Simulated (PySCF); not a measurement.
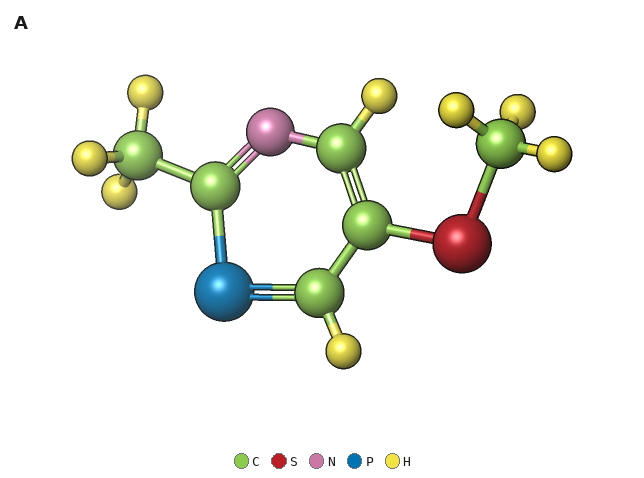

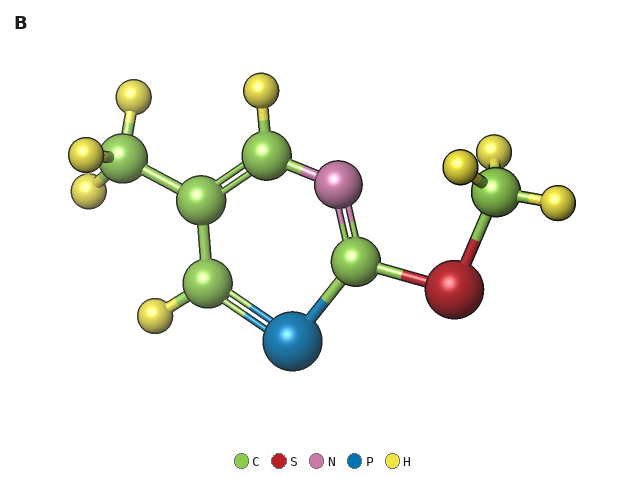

2 stationary structures of one formula. Geometries: GFN2-xTB. Electronic energies: PBE0/pcSseg-1 (PySCF 2.14.0), without zero-point energy. No frequency run is at hand to confirm each as a minimum. Each is one conformer, not always the lowest.

Rank them by energy, lowest first.

B is lowest; A lies 4.2 kcal/mol above it. A is `CSc1cnc(C)pc1`, B is `CSc1ncc(C)cp1`.

The geometry is semi-empirical. Around P such bond lengths and angles can be off by a tenth of an ångström or more and by several degrees, and values that hang on the shape move with them.

Time and hardware: two timed runs behind this (PBE0/pcSseg-1 NMR shielding; inputs of 17 atoms) took 88 s of wall time each, on one thread (processor not recorded).
